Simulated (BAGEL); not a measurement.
# FCI/STO-3G (density fitting with qzvpp-jkfit) run of SiHBr (SMILES [SiH]Br)

Aim: the vertical ionisation energy of SiHBr at FCI/STO-3G (density fitting with qzvpp-jkfit), from 2 runs. 

The results are computed with BAGEL 1.2.2.

4 further runs of the same task are left out: 2 that didn't finish, 2 set aside as unsound or not needed.

## (1) Starting point

The species is SiHBr (3 atoms), meant as a singlet with charge 0. SMILES: `[SiH]Br`. Geometry: relaxed at PBE0-D4/def2-TZVP.

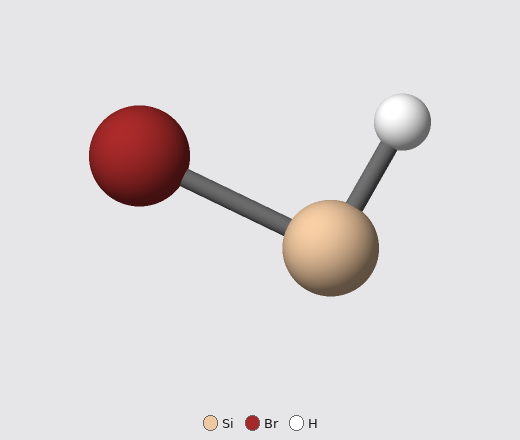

The structure, seen from a chosen angle (silicon light orange, bromine red, hydrogen white).

## (2) The energy at FCI/STO-3G (density fitting with qzvpp-jkfit)

Input file calc.json:

```json
{ "bagel" : [

{
  "title" : "molecule",
  "basis" : "sto-3g",
  "df_basis" : "qzvpp-jkfit",
  "angstrom" : true,
  "geometry" : [
    { "atom" : "Si", "xyz" : [      -0.624700,       0.521900,      -0.296100 ] },
    { "atom" : "Br", "xyz" : [       1.340900,       0.401500,       0.781400 ] },
    { "atom" : "H", "xyz" : [      -0.727100,      -0.988300,      -0.498600 ] }
  ]
},

{
  "title" : "hf"
},

{
  "title" : "fci",
  "nstate" : 1,
  "ncore" : 14
}

]}
```

On the command line:

```sh
$ BAGEL_NUM_THREADS=1 BAGEL calc.json > calc.out
```

Output:

```text
* using 1 threads per process

  ===============================================================
  ===============================================================

  *** Geometry ***

  { "atom" : "Si", "xyz" : [     -1.180512,      0.986248,     -0.559548 ] },
  { "atom" : "Br", "xyz" : [      2.533934,      0.758725,      1.476632 ] },
  { "atom" : "H", "xyz" : [     -1.374020,     -1.867616,     -0.942217 ] },

  Number of auxiliary basis functions:      412

  Since a DF basis is specified, we compute 2- and 3-index integrals:
    o Being stored without compression. Storage requirement is 0.003 GB

  Number of basis functions:       28
  Number of electrons      :       50

    * METHOD: MOLECULE                             0.18

  *** RHF ***

  === Nuclear Repulsion ===
   126.9735841711

      * DIIS with orbital gradients will be used.

  === RHF iteration (sto-3g) ===
      0      -2830.79584497          0.00833112           0.02
      1      -2830.83096078          0.00136911           0.02
      2      -2830.83162399          0.00030692           0.02
      3      -2830.83171376          0.00008778           0.02
      4      -2830.83172121          0.00001760           0.02
      5      -2830.83172147          0.00000281           0.02
      6      -2830.83172147          0.00000069           0.02
      7      -2830.83172147          0.00000009           0.02
      8      -2830.83172147          0.00000002           0.02
      9      -2830.83172147          0.00000000           0.02
    * SCF iteration converged.

    * Permanent dipole moment:
           (    0.868213,    -0.021583,     0.478986) a.u.

    * METHOD: HF                                   0.37

  ---------------------------
        FCI calculation
  ---------------------------

  Performs exactly the same way as Knowles & Handy 1984 CPL

  o alpha-beta strings
      length:           728
  o size of the space
      determinant space:  132496
      spin-adapted space: 41405

  o single displacement lists (alpha)
      length:         16016
  o single displacement lists (beta)
      length:         16016

     guess   0:   closed 11111111111...       open ..............

  === FCI iteration ===

      0  0     -2830.83172147     6.49e-04      0.41
      1  0     -2830.87961913     2.65e-04      0.41
      2  0     -2830.88483879     1.18e-04      0.41
      3  0     -2830.88591132     4.57e-05      0.41
      4  0     -2830.88604639     2.14e-05      0.41
      5  0     -2830.88607621     9.68e-06      0.41
      6  0     -2830.88608297     4.45e-06      0.41
      7  0     -2830.88608419     1.78e-06      0.41
      8  0     -2830.88608439     7.12e-07      0.41
      9  0     -2830.88608441     2.57e-07      0.41
     10  0     -2830.88608442     1.07e-07      0.42
     11  0     -2830.88608442     3.92e-08      0.41
     12  0     -2830.88608442     1.56e-08      0.41
     13  0     -2830.88608442     5.98e-09      0.42
     14  0     -2830.88608442     2.16e-09      0.42
     15  0     -2830.88608442     7.77e-10      0.42
     16  0     -2830.88608442     2.89e-10      0.42
     17  0     -2830.88608442     1.14e-10      0.42
     18  0 *   -2830.88608442     4.10e-11      0.39

     * ci vector, state   0, <S^2> = 0.0000
       22222222222...    -0.9678017025
       2222222222.2..     0.0718387418
       222222.22222..     0.0523512395
       2222222.222..2     0.0521161417

    * METHOD: FCI                                  7.98

  ===============================================================
```

Run time: 8.7 s. Hardware: 1 thread of Arm Neoverse N1, shared host; peak memory 0.3 GiB.

## (3) The doublet cation at the same level

Input file job.json:

```json
{ "bagel": [

{
  "title": "molecule",
  "basis": "sto-3g",
  "df_basis": "qzvpp-jkfit",
  "angstrom": "true",
  "geometry": [
    { "atom": "Si", "xyz": [   -0.624700,    0.521900,   -0.296100 ] },
    { "atom": "Br", "xyz": [    1.340900,    0.401500,    0.781400 ] },
    { "atom": "H", "xyz": [   -0.727100,   -0.988300,   -0.498600 ] }
  ]
},
{
  "title": "hf",
  "charge": 2
},
{
  "title": "fci",
  "nstate": 1,
  "charge": 1,
  "ncore": 14,
  "nspin": 1
}

]}
```

On the command line:

```sh
$ BAGEL_NUM_THREADS=1 BAGEL job.json > job.out
```

Output:

```text
* using 1 threads per process

  ===============================================================
  ===============================================================

  *** Geometry ***

  { "atom" : "Si", "xyz" : [     -1.180512,      0.986248,     -0.559548 ] },
  { "atom" : "Br", "xyz" : [      2.533934,      0.758725,      1.476632 ] },
  { "atom" : "H", "xyz" : [     -1.374020,     -1.867616,     -0.942217 ] },

  Number of auxiliary basis functions:      412

  Since a DF basis is specified, we compute 2- and 3-index integrals:
    o Being stored without compression. Storage requirement is 0.003 GB

  Number of basis functions:       28
  Number of electrons      :       50

    * METHOD: MOLECULE                             0.18

  *** RHF ***

  === Nuclear Repulsion ===
   126.9735841711

      * DIIS with orbital gradients will be used.

  === RHF iteration (sto-3g) ===
      0      -2829.80077215          0.02076417           0.02
      1      -2829.50090463          0.04671571           0.02
      2      -2830.00934262          0.00365622           0.02
      3      -2830.01665420          0.00140779           0.02
      4      -2830.01919855          0.00043429           0.02
      5      -2830.01942100          0.00015175           0.02
      6      -2830.01943646          0.00001839           0.02
      7      -2830.01943671          0.00000544           0.02
      8      -2830.01943673          0.00000084           0.02
      9      -2830.01943673          0.00000012           0.02
     10      -2830.01943673          0.00000004           0.02
     11      -2830.01943673          0.00000001           0.02
    * SCF iteration converged.

    * Permanent dipole moment:
           (    3.362551,     0.004118,     1.863556) a.u.

    * METHOD: HF                                   0.41

  ---------------------------
        FCI calculation
  ---------------------------

  Performs exactly the same way as Knowles & Handy 1984 CPL

  o alpha-beta strings
      length:          1365
  o size of the space
      determinant space:  364364
      spin-adapted space: 182182

  o single displacement lists (alpha)
      length:         16016
  o single displacement lists (beta)
      length:         50050

     guess   0:   closed 1111111111....       open ..........1...

  === FCI iteration ===

      0  0     -2830.58763628     4.49e-04      1.12
      1  0     -2830.64799297     2.51e-04      1.09
      2  0     -2830.66358231     1.20e-04      1.13
      3  0     -2830.66754523     6.85e-05      1.15
      4  0     -2830.66882026     4.73e-05      1.15
      5  0     -2830.66942394     2.93e-05      1.15
      6  0     -2830.66959525     1.63e-05      1.15
      7  0     -2830.66963915     6.88e-06      1.14
      8  0     -2830.66965025     3.93e-06      1.15
      9  0     -2830.66965413     2.53e-06      1.14
     10  0     -2830.66965579     1.62e-06      1.14
     11  0     -2830.66965641     9.04e-07      1.15
     12  0     -2830.66965657     4.54e-07      1.15
     13  0     -2830.66965661     2.24e-07      1.16
     14  0     -2830.66965662     1.03e-07      1.16
     15  0     -2830.66965662     5.21e-08      1.15
     16  0     -2830.66965662     2.71e-08      1.16
     17  0     -2830.66965662     1.15e-08      1.17
     18  0     -2830.66965662     4.97e-09      1.15
     19  0     -2830.66965662     2.18e-09      1.15
    ** throwing out 1 trial vectors **
     20  0     -2830.66965662     1.04e-09      1.13
    ** throwing out 1 trial vectors **
     21  0     -2830.66965662     4.80e-10      1.13
    ** throwing out 1 trial vectors **
     22  0     -2830.66965662     2.07e-10      1.13
    ** throwing out 1 trial vectors **
     23  0 *   -2830.66965662     9.62e-11      1.05

     * ci vector, state   0, <S^2> = 0.7500
       2222222222a...    -0.9291275099
       22222222b2aa..    -0.1163295669
       22222222ba2a..    -0.1027539044
       222222222ba.a.     0.0838820420
       22222222a2ab..     0.0755880967
       22222222aa2b..     0.0694804536
       2222222ab22a..    -0.0655164023
       2222222a222...    -0.0646777640
       2222222a2a2.b.     0.0637253855
       222222222ab.a.     0.0622582915
       2222222b2a2.a.    -0.0567026427
       222222.222a2..    -0.0506727204
       2222222aa22b..    -0.0503387590

    * METHOD: FCI                                 27.72

  ===============================================================
```

Run time: 29 s. Hardware: 1 thread of Arm Neoverse N1, shared host; peak memory 0.75 GiB.

## (4) What came out

Level: FCI/STO-3G (density fitting with qzvpp-jkfit), 14 core orbitals frozen.

```
                                          quantity           value
                       singlet SiHBr: total energy  -2830.88608 Eh
                      doublet cation: total energy  -2830.66966 Eh
vertical ionisation energy (to the doublet cation)        5.889 eV
```

**Reading.** Removing an electron at fixed nuclei costs 5.89 eV (136 kcal/mol). In a minimal basis such a difference can be off by several eV, whatever the method.
